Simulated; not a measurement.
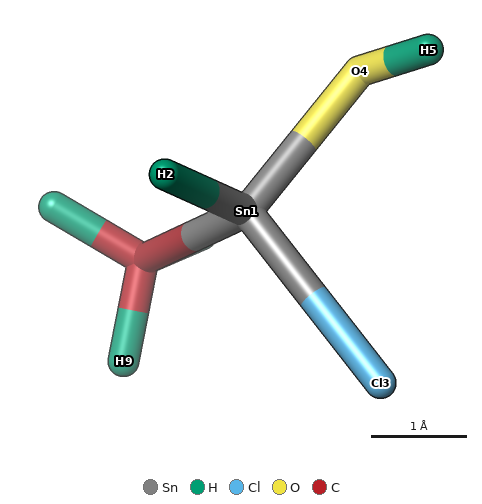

The starting structure (stick view, seen at a tilt; atoms are numbered from 1 in the order of the input). Sticks mark near contacts. Bond lengths as drawn: Cl–Sn 2.37 Å, C–H 1.09 Å, C–Sn 2.13 Å, H–O 0.94 Å, H–Sn 1.70 Å and O–Sn 1.96 Å.

# CH5ClOSn: molecular dynamics (part 1 of 2)

CH5ClOSn, computed with RHF/def2-SVP.

It belongs to a series of runs on one base structure; here: dynamics from the start. Figures and captions count atoms from 1; the log counts them from 0 in places.

### The program's output
```
Engine: dft, aarch64-unknown-linux-gnu
Functional definition: HF
  exchange = exact_x
  correlation = 0
1112 factors; integrals over basis functions are off by at most 3.7e-4 eV
mean field evaluation 1: about -21447.1501 eV, gradient 4.0e1 eV
mean field evaluation 2: about -21447.2527 eV, gradient 4.0e1 eV
mean field evaluation 4: about -21450.8675 eV, gradient 3.2e0 eV
mean field evaluation 8: about -21450.9129 eV, gradient 2.2e-4 eV
mean field -21450.91285681 eV, -788.3065075367 hartree, gradient 3.5e-5 eV, S^2 0.000000; 0 other end points of the search recorded, 0 dependent functions left out
the calculation of the forces begins
reference -21450.91285681 eV, -788.3065075367 hartree; 29, 29 occupied and 68, 68 virtual orbitals, 1112 factors
md step     0: t =     0.00 fs  T =   444.4 K  F+E_penalty+E_count = -21450.91285681 eV  E_kin = 0.517040 eV  (35 SCF iters)
these checks for a lower state are left out or cut short: starts, cluster_reference, orbital_swaps, neighbouring_geometries, increment
1112 factors; integrals over basis functions are off by at most 3.7e-4 eV
mean field evaluation 16: about -21450.8939 eV, gradient 7.6e-3 eV
mean field -21450.89390674 eV, -788.3058111347 hartree, gradient 7.7e-6 eV, S^2 0.000000; 0 other end points of the search recorded, 0 dependent functions left out
the calculation of the forces begins
reference -21450.89390674 eV, -788.3058111347 hartree; 29, 29 occupied and 68, 68 virtual orbitals, 1112 factors
md step     1: t =     0.50 fs  T =   420.6 K  F+E_penalty+E_count = -21450.89390674 eV  E_kin = 0.489272 eV  (38 SCF iters)
[... from here on the SCF iterations and repeated set-up lines of each step are left out, up to the last step ...]
md step     2: t =     1.00 fs  T =   382.3 K  F+E_penalty+E_count = -21450.84750688 eV  E_kin = 0.444701 eV  (37 SCF iters)
md step     3: t =     1.50 fs  T =   335.7 K  F+E_penalty+E_count = -21450.79394992 eV  E_kin = 0.390553 eV  (38 SCF iters)
md step     4: t =     2.00 fs  T =   300.9 K  F+E_penalty+E_count = -21450.75362126 eV  E_kin = 0.350100 eV  (38 SCF iters)
md step     5: t =     2.50 fs  T =   297.2 K  F+E_penalty+E_count = -21450.73901448 eV  E_kin = 0.345799 eV  (37 SCF iters)
md step     6: t =     3.00 fs  T =   300.3 K  F+E_penalty+E_count = -21450.74914086 eV  E_kin = 0.349293 eV  (38 SCF iters)
md step     7: t =     3.50 fs  T =   314.1 K  F+E_penalty+E_count = -21450.77254113 eV  E_kin = 0.365378 eV  (38 SCF iters)
md step     8: t =     4.00 fs  T =   330.1 K  F+E_penalty+E_count = -21450.79208654 eV  E_kin = 0.384039 eV  (36 SCF iters)
md step     9: t =     4.50 fs  T =   325.5 K  F+E_penalty+E_count = -21450.78963154 eV  E_kin = 0.378716 eV  (36 SCF iters)
md step    10: t =     5.00 fs  T =   292.7 K  F+E_penalty+E_count = -21450.75705103 eV  E_kin = 0.340471 eV  (37 SCF iters)
md step    11: t =     5.50 fs  T =   248.3 K  F+E_penalty+E_count = -21450.70546111 eV  E_kin = 0.288874 eV  (34 SCF iters)
md step    12: t =     6.00 fs  T =   211.2 K  F+E_penalty+E_count = -21450.66064427 eV  E_kin = 0.245667 eV  (35 SCF iters)
md step    13: t =     6.50 fs  T =   196.8 K  F+E_penalty+E_count = -21450.64377097 eV  E_kin = 0.228995 eV  (35 SCF iters)
md step    14: t =     7.00 fs  T =   204.1 K  F+E_penalty+E_count = -21450.65617043 eV  E_kin = 0.237495 eV  (35 SCF iters)
md step    15: t =     7.50 fs  T =   223.8 K  F+E_penalty+E_count = -21450.67997262 eV  E_kin = 0.260347 eV  (37 SCF iters)
md step    16: t =     8.00 fs  T =   233.2 K  F+E_penalty+E_count = -21450.69468855 eV  E_kin = 0.271291 eV  (37 SCF iters)
md step    17: t =     8.50 fs  T =   229.2 K  F+E_penalty+E_count = -21450.69156758 eV  E_kin = 0.266600 eV  (37 SCF iters)
md step    18: t =     9.00 fs  T =   216.7 K  F+E_penalty+E_count = -21450.67550293 eV  E_kin = 0.252152 eV  (39 SCF iters)
md step    19: t =     9.50 fs  T =   199.6 K  F+E_penalty+E_count = -21450.65612200 eV  E_kin = 0.232200 eV  (36 SCF iters)
md step    20: t =    10.00 fs  T =   191.7 K  F+E_penalty+E_count = -21450.64322907 eV  E_kin = 0.222984 eV  (38 SCF iters)
md step    21: t =    10.50 fs  T =   191.0 K  F+E_penalty+E_count = -21450.64203901 eV  E_kin = 0.222248 eV  (38 SCF iters)
md step    22: t =    11.00 fs  T =   201.0 K  F+E_penalty+E_count = -21450.65096853 eV  E_kin = 0.233841 eV  (38 SCF iters)
md step    23: t =    11.50 fs  T =   217.2 K  F+E_penalty+E_count = -21450.66437741 eV  E_kin = 0.252692 eV  (38 SCF iters)
md step    24: t =    12.00 fs  T =   226.4 K  F+E_penalty+E_count = -21450.67337630 eV  E_kin = 0.263341 eV  (38 SCF iters)
md step    25: t =    12.50 fs  T =   216.4 K  F+E_penalty+E_count = -21450.66922229 eV  E_kin = 0.251703 eV  (37 SCF iters)
md step    26: t =    13.00 fs  T =   197.3 K  F+E_penalty+E_count = -21450.65042088 eV  E_kin = 0.229550 eV  (37 SCF iters)
md step    27: t =    13.50 fs  T =   183.2 K  F+E_penalty+E_count = -21450.62689481 eV  E_kin = 0.213154 eV  (37 SCF iters)
md step    28: t =    14.00 fs  T =   173.1 K  F+E_penalty+E_count = -21450.61450700 eV  E_kin = 0.201411 eV  (37 SCF iters)
md step    29: t =    14.50 fs  T =   186.8 K  F+E_penalty+E_count = -21450.62331636 eV  E_kin = 0.217311 eV  (37 SCF iters)
md step    30: t =    15.00 fs  T =   203.0 K  F+E_penalty+E_count = -21450.64881599 eV  E_kin = 0.236156 eV  (37 SCF iters)
md step    31: t =    15.50 fs  T =   221.9 K  F+E_penalty+E_count = -21450.67380417 eV  E_kin = 0.258125 eV  (38 SCF iters)
md step    32: t =    16.00 fs  T =   228.1 K  F+E_penalty+E_count = -21450.68188457 eV  E_kin = 0.265380 eV  (38 SCF iters)
md step    33: t =    16.50 fs  T =   215.6 K  F+E_penalty+E_count = -21450.67037636 eV  E_kin = 0.250848 eV  (38 SCF iters)
md step    34: t =    17.00 fs  T =   204.3 K  F+E_penalty+E_count = -21450.64975463 eV  E_kin = 0.237648 eV  (37 SCF iters)
md step    35: t =    17.50 fs  T =   188.8 K  F+E_penalty+E_count = -21450.63445842 eV  E_kin = 0.219629 eV  (38 SCF iters)
md step    36: t =    18.00 fs  T =   193.2 K  F+E_penalty+E_count = -21450.63709796 eV  E_kin = 0.224790 eV  (37 SCF iters)
md step    37: t =    18.50 fs  T =   208.5 K  F+E_penalty+E_count = -21450.66195451 eV  E_kin = 0.242579 eV  (38 SCF iters)
md step    38: t =    19.00 fs  T =   232.1 K  F+E_penalty+E_count = -21450.70380305 eV  E_kin = 0.270001 eV  (38 SCF iters)
md step    39: t =    19.50 fs  T =   271.0 K  F+E_penalty+E_count = -21450.75125253 eV  E_kin = 0.315274 eV  (36 SCF iters)
md step    40: t =    20.00 fs  T =   301.8 K  F+E_penalty+E_count = -21450.78900359 eV  E_kin = 0.351117 eV  (37 SCF iters)
md step    41: t =    20.50 fs  T =   312.0 K  F+E_penalty+E_count = -21450.80227043 eV  E_kin = 0.362945 eV  (38 SCF iters)
md step    42: t =    21.00 fs  T =   300.6 K  F+E_penalty+E_count = -21450.78803937 eV  E_kin = 0.349704 eV  (38 SCF iters)
md step    43: t =    21.50 fs  T =   270.9 K  F+E_penalty+E_count = -21450.75971002 eV  E_kin = 0.315145 eV  (38 SCF iters)
md step    44: t =    22.00 fs  T =   255.0 K  F+E_penalty+E_count = -21450.73883187 eV  E_kin = 0.296682 eV  (38 SCF iters)
md step    45: t =    22.50 fs  T =   255.8 K  F+E_penalty+E_count = -21450.74064150 eV  E_kin = 0.297628 eV  (38 SCF iters)
md step    46: t =    23.00 fs  T =   279.0 K  F+E_penalty+E_count = -21450.76476527 eV  E_kin = 0.324591 eV  (38 SCF iters)
md step    47: t =    23.50 fs  T =   301.1 K  F+E_penalty+E_count = -21450.79403722 eV  E_kin = 0.350318 eV  (38 SCF iters)
md step    48: t =    24.00 fs  T =   312.8 K  F+E_penalty+E_count = -21450.80971202 eV  E_kin = 0.363898 eV  (37 SCF iters)
md step    49: t =    24.50 fs  T =   306.8 K  F+E_penalty+E_count = -21450.80344951 eV  E_kin = 0.356886 eV  (37 SCF iters)
md step    50: t =    25.00 fs  T =   288.8 K  F+E_penalty+E_count = -21450.77835239 eV  E_kin = 0.335937 eV  (38 SCF iters)
md step    51: t =    25.50 fs  T =   257.9 K  F+E_penalty+E_count = -21450.74527142 eV  E_kin = 0.300007 eV  (37 SCF iters)
md step    52: t =    26.00 fs  T =   240.1 K  F+E_penalty+E_count = -21450.71681322 eV  E_kin = 0.279308 eV  (37 SCF iters)
md step    53: t =    26.50 fs  T =   226.2 K  F+E_penalty+E_count = -21450.70306307 eV  E_kin = 0.263115 eV  (38 SCF iters)
md step    54: t =    27.00 fs  T =   228.0 K  F+E_penalty+E_count = -21450.70639665 eV  E_kin = 0.265239 eV  (37 SCF iters)
md step    55: t =    27.50 fs  T =   237.9 K  F+E_penalty+E_count = -21450.72063585 eV  E_kin = 0.276771 eV  (38 SCF iters)
md step    56: t =    28.00 fs  T =   247.9 K  F+E_penalty+E_count = -21450.73488938 eV  E_kin = 0.288390 eV  (38 SCF iters)
md step    57: t =    28.50 fs  T =   254.1 K  F+E_penalty+E_count = -21450.73916789 eV  E_kin = 0.295599 eV  (38 SCF iters)
md step    58: t =    29.00 fs  T =   244.7 K  F+E_penalty+E_count = -21450.73045307 eV  E_kin = 0.284614 eV  (37 SCF iters)
md step    59: t =    29.50 fs  T =   238.0 K  F+E_penalty+E_count = -21450.71746175 eV  E_kin = 0.276860 eV  (35 SCF iters)
md step    60: t =    30.00 fs  T =   236.1 K  F+E_penalty+E_count = -21450.71540327 eV  E_kin = 0.274612 eV  (37 SCF iters)
md step    61: t =    30.50 fs  T =   248.8 K  F+E_penalty+E_count = -21450.73093435 eV  E_kin = 0.289435 eV  (37 SCF iters)
md step    62: t =    31.00 fs  T =   270.2 K  F+E_penalty+E_count = -21450.75370070 eV  E_kin = 0.314294 eV  (37 SCF iters)
md step    63: t =    31.50 fs  T =   275.7 K  F+E_penalty+E_count = -21450.76571512 eV  E_kin = 0.320682 eV  (36 SCF iters)
md step    64: t =    32.00 fs  T =   271.8 K  F+E_penalty+E_count = -21450.75653121 eV  E_kin = 0.316223 eV  (38 SCF iters)
md step    65: t =    32.50 fs  T =   250.2 K  F+E_penalty+E_count = -21450.72920536 eV  E_kin = 0.291039 eV  (38 SCF iters)
md step    66: t =    33.00 fs  T =   219.2 K  F+E_penalty+E_count = -21450.69725301 eV  E_kin = 0.254973 eV  (38 SCF iters)
md step    67: t =    33.50 fs  T =   203.5 K  F+E_penalty+E_count = -21450.67523817 eV  E_kin = 0.236785 eV  (38 SCF iters)
md step    68: t =    34.00 fs  T =   196.2 K  F+E_penalty+E_count = -21450.67041244 eV  E_kin = 0.228252 eV  (37 SCF iters)
md step    69: t =    34.50 fs  T =   199.6 K  F+E_penalty+E_count = -21450.68133123 eV  E_kin = 0.232244 eV  (37 SCF iters)
md step    70: t =    35.00 fs  T =   219.1 K  F+E_penalty+E_count = -21450.69866325 eV  E_kin = 0.254920 eV  (37 SCF iters)
md step    71: t =    35.50 fs  T =   228.6 K  F+E_penalty+E_count = -21450.70856036 eV  E_kin = 0.265971 eV  (36 SCF iters)
md step    72: t =    36.00 fs  T =   215.4 K  F+E_penalty+E_count = -21450.69919133 eV  E_kin = 0.250641 eV  (36 SCF iters)
md step    73: t =    36.50 fs  T =   187.4 K  F+E_penalty+E_count = -21450.66723790 eV  E_kin = 0.217997 eV  (34 SCF iters)
md step    74: t =    37.00 fs  T =   154.1 K  F+E_penalty+E_count = -21450.62317847 eV  E_kin = 0.179214 eV  (34 SCF iters)
md step    75: t =    37.50 fs  T =   124.6 K  F+E_penalty+E_count = -21450.59000105 eV  E_kin = 0.144921 eV  (34 SCF iters)
md step    76: t =    38.00 fs  T =   120.6 K  F+E_penalty+E_count = -21450.58789054 eV  E_kin = 0.140330 eV  (34 SCF iters)
md step    77: t =    38.50 fs  T =   149.0 K  F+E_penalty+E_count = -21450.61811949 eV  E_kin = 0.173341 eV  (34 SCF iters)
md step    78: t =    39.00 fs  T =   182.8 K  F+E_penalty+E_count = -21450.66272554 eV  E_kin = 0.212704 eV  (34 SCF iters)
md step    79: t =    39.50 fs  T =   211.9 K  F+E_penalty+E_count = -21450.69867242 eV  E_kin = 0.246546 eV  (35 SCF iters)
md step    80: t =    40.00 fs  T =   221.6 K  F+E_penalty+E_count = -21450.71288407 eV  E_kin = 0.257741 eV  (36 SCF iters)
md step    81: t =    40.50 fs  T =   217.3 K  F+E_penalty+E_count = -21450.70758881 eV  E_kin = 0.252782 eV  (36 SCF iters)
md step    82: t =    41.00 fs  T =   208.4 K  F+E_penalty+E_count = -21450.69209735 eV  E_kin = 0.242474 eV  (36 SCF iters)
md step    83: t =    41.50 fs  T =   199.1 K  F+E_penalty+E_count = -21450.67844832 eV  E_kin = 0.231667 eV  (36 SCF iters)
md step    84: t =    42.00 fs  T =   196.2 K  F+E_penalty+E_count = -21450.67719252 eV  E_kin = 0.228296 eV  (36 SCF iters)
md step    85: t =    42.50 fs  T =   205.2 K  F+E_penalty+E_count = -21450.69295688 eV  E_kin = 0.238663 eV  (37 SCF iters)
md step    86: t =    43.00 fs  T =   233.8 K  F+E_penalty+E_count = -21450.72202029 eV  E_kin = 0.271954 eV  (37 SCF iters)
md step    87: t =    43.50 fs  T =   253.5 K  F+E_penalty+E_count = -21450.75126770 eV  E_kin = 0.294885 eV  (34 SCF iters)
md step    88: t =    44.00 fs  T =   267.1 K  F+E_penalty+E_count = -21450.76702875 eV  E_kin = 0.310772 eV  (35 SCF iters)
md step    89: t =    44.50 fs  T =   263.3 K  F+E_penalty+E_count = -21450.76403494 eV  E_kin = 0.306278 eV  (34 SCF iters)
md step    90: t =    45.00 fs  T =   261.6 K  F+E_penalty+E_count = -21450.74678635 eV  E_kin = 0.304294 eV  (34 SCF iters)
md step    91: t =    45.50 fs  T =   250.1 K  F+E_penalty+E_count = -21450.72691299 eV  E_kin = 0.291005 eV  (35 SCF iters)
md step    92: t =    46.00 fs  T =   246.2 K  F+E_penalty+E_count = -21450.71581532 eV  E_kin = 0.286369 eV  (35 SCF iters)
md step    93: t =    46.50 fs  T =   242.4 K  F+E_penalty+E_count = -21450.71277877 eV  E_kin = 0.282030 eV  (34 SCF iters)
md step    94: t =    47.00 fs  T =   237.4 K  F+E_penalty+E_count = -21450.71046928 eV  E_kin = 0.276185 eV  (35 SCF iters)
md step    95: t =    47.50 fs  T =   238.2 K  F+E_penalty+E_count = -21450.70379680 eV  E_kin = 0.277082 eV  (35 SCF iters)
md step    96: t =    48.00 fs  T =   234.4 K  F+E_penalty+E_count = -21450.69312538 eV  E_kin = 0.272745 eV  (35 SCF iters)
md step    97: t =    48.50 fs  T =   222.4 K  F+E_penalty+E_count = -21450.68455089 eV  E_kin = 0.258753 eV  (37 SCF iters)
md step    98: t =    49.00 fs  T =   215.1 K  F+E_penalty+E_count = -21450.68339551 eV  E_kin = 0.250253 eV  (37 SCF iters)
md step    99: t =    49.50 fs  T =   223.6 K  F+E_penalty+E_count = -21450.69296298 eV  E_kin = 0.260085 eV  (36 SCF iters)
md step   100: t =    50.00 fs  T =   245.2 K  F+E_penalty+E_count = -21450.71105389 eV  E_kin = 0.285279 eV  (37 SCF iters)
md step   101: t =    50.50 fs  T =   259.5 K  F+E_penalty+E_count = -21450.73188390 eV  E_kin = 0.301936 eV  (37 SCF iters)
md step   102: t =    51.00 fs  T =   276.9 K  F+E_penalty+E_count = -21450.74879466 eV  E_kin = 0.322122 eV  (36 SCF iters)
md step   103: t =    51.50 fs  T =   282.5 K  F+E_penalty+E_count = -21450.75409493 eV  E_kin = 0.328696 eV  (36 SCF iters)
md step   104: t =    52.00 fs  T =   281.7 K  F+E_penalty+E_count = -21450.74497887 eV  E_kin = 0.327749 eV  (35 SCF iters)
md step   105: t =    52.50 fs  T =   270.6 K  F+E_penalty+E_count = -21450.72659287 eV  E_kin = 0.314822 eV  (35 SCF iters)
md step   106: t =    53.00 fs  T =   263.4 K  F+E_penalty+E_count = -21450.71028796 eV  E_kin = 0.306429 eV  (34 SCF iters)
md step   107: t =    53.50 fs  T =   268.6 K  F+E_penalty+E_count = -21450.70791794 eV  E_kin = 0.312520 eV  (35 SCF iters)
md step   108: t =    54.00 fs  T =   286.4 K  F+E_penalty+E_count = -21450.72362518 eV  E_kin = 0.333131 eV  (34 SCF iters)
md step   109: t =    54.50 fs  T =   303.1 K  F+E_penalty+E_count = -21450.74846959 eV  E_kin = 0.352565 eV  (34 SCF iters)
md step   110: t =    55.00 fs  T =   314.8 K  F+E_penalty+E_count = -21450.76480245 eV  E_kin = 0.366232 eV  (37 SCF iters)
md step   111: t =    55.50 fs  T =   307.6 K  F+E_penalty+E_count = -21450.75817765 eV  E_kin = 0.357884 eV  (37 SCF iters)
md step   112: t =    56.00 fs  T =   275.9 K  F+E_penalty+E_count = -21450.72608092 eV  E_kin = 0.321012 eV  (37 SCF iters)
md step   113: t =    56.50 fs  T =   240.0 K  F+E_penalty+E_count = -21450.67827614 eV  E_kin = 0.279208 eV  (38 SCF iters)
md step   114: t =    57.00 fs  T =   199.8 K  F+E_penalty+E_count = -21450.63058925 eV  E_kin = 0.232456 eV  (38 SCF iters)
md step   115: t =    57.50 fs  T =   167.8 K  F+E_penalty+E_count = -21450.59939167 eV  E_kin = 0.195238 eV  (39 SCF iters)
md step   116: t =    58.00 fs  T =   166.2 K  F+E_penalty+E_count = -21450.59360171 eV  E_kin = 0.193360 eV  (39 SCF iters)
md step   117: t =    58.50 fs  T =   177.4 K  F+E_penalty+E_count = -21450.61220055 eV  E_kin = 0.206352 eV  (38 SCF iters)
md step   118: t =    59.00 fs  T =   209.5 K  F+E_penalty+E_count = -21450.64548382 eV  E_kin = 0.243663 eV  (38 SCF iters)
md step   119: t =    59.50 fs  T =   241.6 K  F+E_penalty+E_count = -21450.67586352 eV  E_kin = 0.281076 eV  (36 SCF iters)
md step   120: t =    60.00 fs  T =   250.2 K  F+E_penalty+E_count = -21450.68565555 eV  E_kin = 0.291024 eV  (38 SCF iters)
md step   121: t =    60.50 fs  T =   237.3 K  F+E_penalty+E_count = -21450.66791645 eV  E_kin = 0.276094 eV  (38 SCF iters)
md step   122: t =    61.00 fs  T =   206.4 K  F+E_penalty+E_count = -21450.63073709 eV  E_kin = 0.240171 eV  (38 SCF iters)
md step   123: t =    61.50 fs  T =   177.9 K  F+E_penalty+E_count = -21450.59633001 eV  E_kin = 0.207010 eV  (38 SCF iters)
md step   124: t =    62.00 fs  T =   174.4 K  F+E_penalty+E_count = -21450.58569227 eV  E_kin = 0.202835 eV  (38 SCF iters)
md step   125: t =    62.50 fs  T =   182.5 K  F+E_penalty+E_count = -21450.60188892 eV  E_kin = 0.212284 eV  (38 SCF iters)
md step   126: t =    63.00 fs  T =   201.7 K  F+E_penalty+E_count = -21450.63081839 eV  E_kin = 0.234619 eV  (38 SCF iters)
md step   127: t =    63.50 fs  T =   221.9 K  F+E_penalty+E_count = -21450.65342781 eV  E_kin = 0.258089 eV  (38 SCF iters)
md step   128: t =    64.00 fs  T =   225.5 K  F+E_penalty+E_count = -21450.65894718 eV  E_kin = 0.262381 eV  (38 SCF iters)
md step   129: t =    64.50 fs  T =   215.7 K  F+E_penalty+E_count = -21450.64763243 eV  E_kin = 0.250959 eV  (38 SCF iters)
md step   130: t =    65.00 fs  T =   201.8 K  F+E_penalty+E_count = -21450.62739088 eV  E_kin = 0.234746 eV  (38 SCF iters)
md step   131: t =    65.50 fs  T =   192.2 K  F+E_penalty+E_count = -21450.60728815 eV  E_kin = 0.223541 eV  (38 SCF iters)
md step   132: t =    66.00 fs  T =   183.9 K  F+E_penalty+E_count = -21450.59396329 eV  E_kin = 0.213908 eV  (38 SCF iters)
md step   133: t =    66.50 fs  T =   183.0 K  F+E_penalty+E_count = -21450.59095945 eV  E_kin = 0.212886 eV  (39 SCF iters)
md step   134: t =    67.00 fs  T =   185.0 K  F+E_penalty+E_count = -21450.59608163 eV  E_kin = 0.215179 eV  (38 SCF iters)
md step   135: t =    67.50 fs  T =   188.5 K  F+E_penalty+E_count = -21450.60289533 eV  E_kin = 0.219308 eV  (38 SCF iters)
```

Cost: the run behind this (9 atoms in its input) took 5 min (wall time) on one thread of Arm Neoverse V2, with a peak memory of 0.2 GiB. Command: `dft run input.yaml --threads 1 --pin off --max-ram 2048MiB --backend cpu --events-out ev --progress --plain --runs-dir out`. The host was shared, and the program was a development build.
